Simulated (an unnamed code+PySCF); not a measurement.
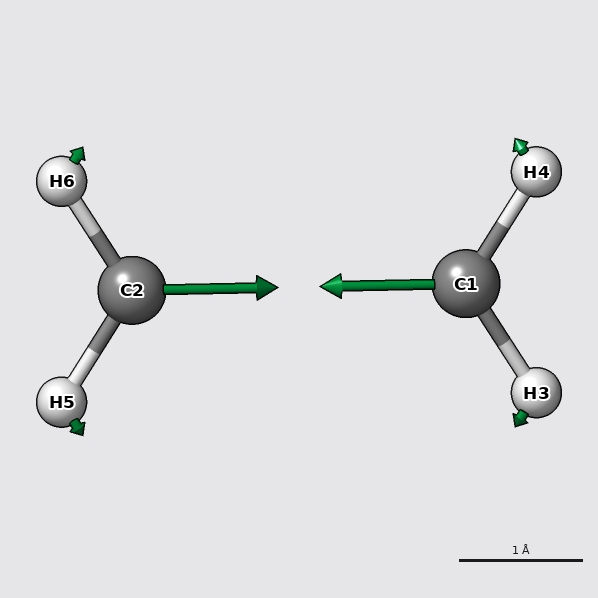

(Drawn from a calculation with the unnamed code+PySCF.)

Arrows show the forces on the atoms, 0.2 Å of arrow for 1 eV/Å; forces under a tenth of the largest aren't drawn. Level of theory: R-PBE0/STO-3G (unnamed code).

List the force components in the frame of the picture (x right, y up, z towards the viewer), in eV/Å.

```csv
atom,Fx,Fy,Fz
C1,−4.73,−0.09,0.35
C2,4.73,0.09,−0.35
H3,−0.40,−0.64,−0.14
H4,−0.40,0.62,0.20
H5,0.40,−0.62,−0.20
H6,0.40,0.64,0.14
```
